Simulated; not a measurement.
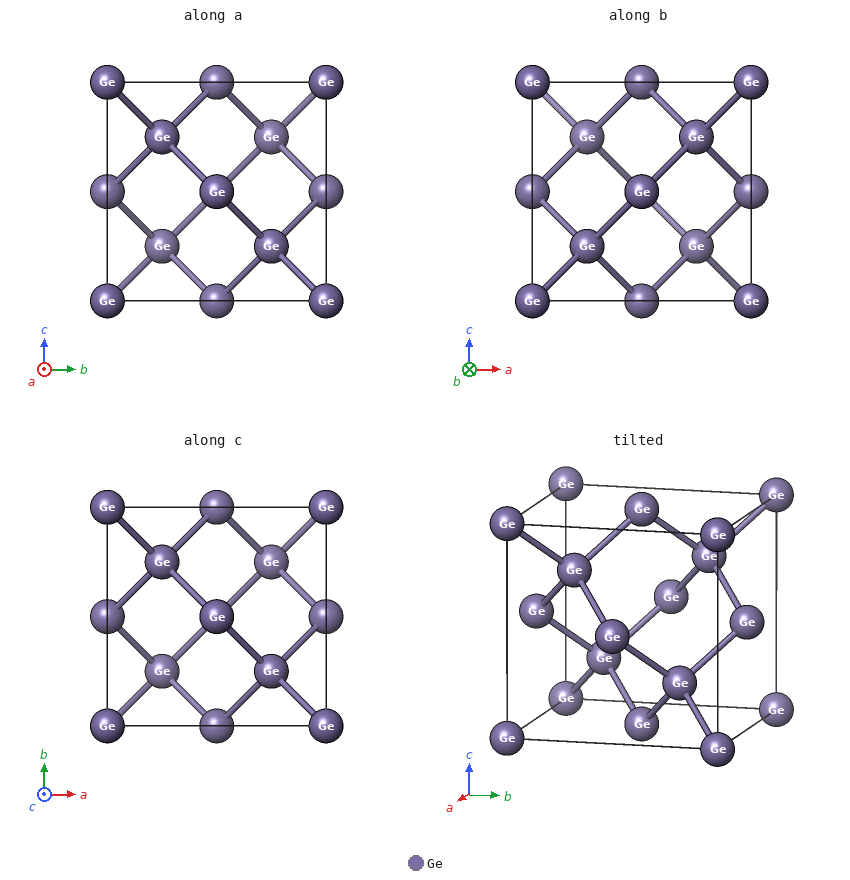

Shown here is a ball-and-stick view of the crystal, taken along the a axis, along the b axis, along the c axis and slightly off an axis. The edges of the conventional unit cell are marked.

Lattice parameters: a = 5.674 Å, b = 5.674 Å, c = 5.674 Å, α = 90.00°, β = 90.00°, γ = 90.00°. Put a along x and b in the xy plane.

Q: Put the structure into a POSCAR file.

A:
```
Ge
1.0
     5.674    0.000    0.000
     0.000    5.674    0.000
     0.000    0.000    5.674
Ge
8
Direct
  0.0000 0.0000 0.0000
  0.2500 0.7500 0.7500
  0.0000 0.5000 0.5000
  0.2500 0.2500 0.2500
  0.5000 0.0000 0.5000
  0.7500 0.7500 0.2500
  0.5000 0.5000 0.0000
  0.7500 0.2500 0.7500
```

The structure was taken from a structure type filled with this element by a generator (whether the element takes this form wasn't checked). Earlier steps of the study may have refined or changed the cell and positions. It was the input of a calculation with the program.
